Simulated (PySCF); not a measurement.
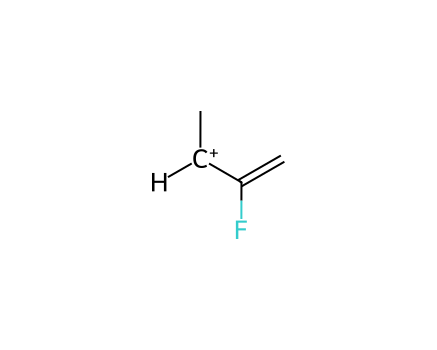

The species has charge +1 and is a spin singlet. The geometry was computed by an optimisation with PBE0-D3(BJ)/def2-SVP. No frequency run is at hand to confirm it as a minimum. Properties computed with B3LYP/def2-SVPD in chloroform (IEF-PCM) (PySCF 2.14.0). Excitations: vertical, linear response.

Predict the main results.

The species is C4H6F(+) (`C=C(F)[CH+]C`).
- HOMO energy (Kohn–Sham orbital): −10.42 eV
- LUMO energy (Kohn–Sham orbital): −5.96 eV
- HOMO–LUMO gap: 4.46 eV
- mean static polarisability: 64.2 bohr³
- lowest vertical singlet excitation: 4.52 eV
- its oscillator strength: 0.433

Time and hardware: the TDDFT B3LYP/def2-SVPD run behind this (11 atoms in its input) needed 21 s (wall time) on one thread of Arm Neoverse N1, with a peak memory of 0.71 GiB. The host was shared with other jobs.
